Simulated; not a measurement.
```yaml
atoms:
  - { symbol: C, position_ang: [-0.3599, 1.9285, 0.1466] }
  - { symbol: O, position_ang: [-0.2579, 0.8900, -0.7669] }
  - { symbol: Cu, position_ang: [0.1200, -0.7773, -0.2766] }
  - { symbol: O, position_ang: [0.5238, -2.6304, 0.1197] }
  - { symbol: H, position_ang: [-0.6020, 2.8607, -0.3879] }
  - { symbol: H, position_ang: [-1.1552, 1.7837, 0.8982] }
  - { symbol: H, position_ang: [0.5717, 2.1221, 0.7061] }
  - { symbol: H, position_ang: [-0.1764, -3.2373, -0.1434] }
  - { symbol: H, position_ang: [1.3358, -2.9401, -0.2957] }
```

Geometry: PBE0-D4/def2-TZVP.

These are results of RKS PBE0-D4/def2-TZVPP, not measurements.

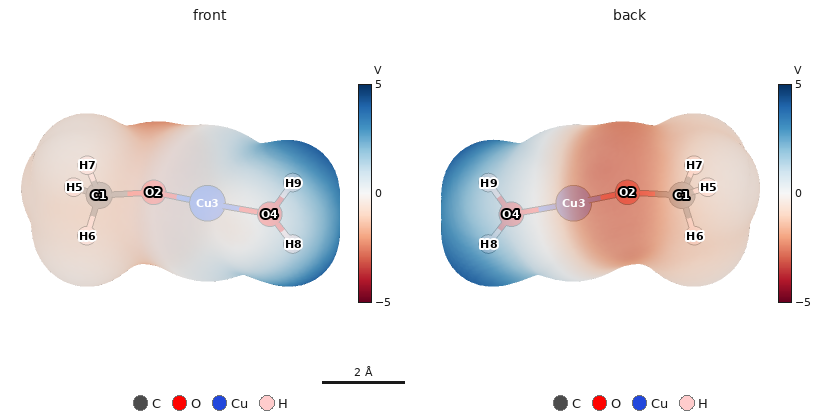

CH₅CuO₂ (SMILES C[O][Cu-][OH2+]). The molecular electrostatic potential painted on the density surface at 0.002 e/bohr³, seen from the front and from behind; the colour scale runs from red (negative) to blue (positive).

Q: Which sites attract a positive test charge, and which a negative one?

A: A positive charge is drawn to the negative regions and a negative charge to the positive ones. The most negative region (about −2.7 V) lies over O2, the most positive (about +3.9 V) over H8 and H9. O2 is a likely acceptor of a hydrogen bond.

Run time: the PBE0-D4/def2-TZVPP single point behind this (9 atoms in its input) took 2.3 s of wall time on 4 threads of Arm Neoverse V2. Command: `dft run in.yaml --threads 4 --pin off --events-out ev --progress --plain --max-ram 10444MiB`. The host was shared, so the time is rough. The program was a development build.
